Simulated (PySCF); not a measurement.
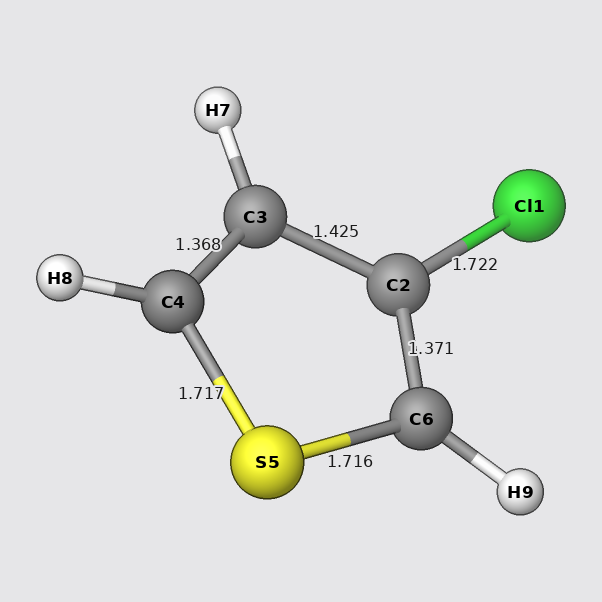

Bond lengths are marked in Å; every bond is drawn as one stick. The computed structure is the end point of a PBE0-D3(BJ)/def2-SVP optimisation. No frequency run is at hand to confirm it as a minimum.

**Which of the marked bonds are single, double, triple or aromatic?**

Cl1–C2 single; C2–C3 aromatic; C2–C6 aromatic; C3–C4 aromatic; C4–S5 aromatic; S5–C6 aromatic.

**Give the structure as SMILES.**

Clc1ccsc1

Run time: the PBE0-D3(BJ)/def2-SVP geometry optimisation behind this (9 atoms in its input) took 26 s of wall time on one thread (processor not recorded).
